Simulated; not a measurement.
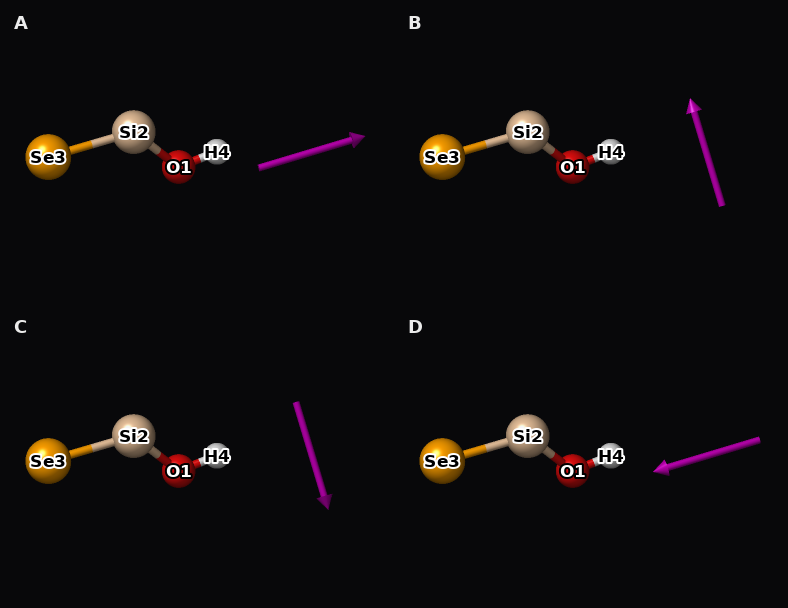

The same molecule four times, each with an arrow. State: neutral, doublet. The geometry was computed by an optimisation with PBE0-D4/def2-TZVP. No frequency run is at hand to confirm it as a minimum. Method: UKS PBE0-D4/def2-TZVP.

Question: Which arrow points along the dipole moment, from the negative to the positive end?

Answer: A. The dipole moment is 3.48 D; it points from the side of Se3 to the side of H4 (the outermost atoms at the two ends).

Cost: the PBE0-D4/def2-TZVP run behind this (4 atoms in its input) took 35 s of wall time on 2 threads of Intel Xeon Platinum 8259CL. The host was shared with other jobs. The program was a development build.
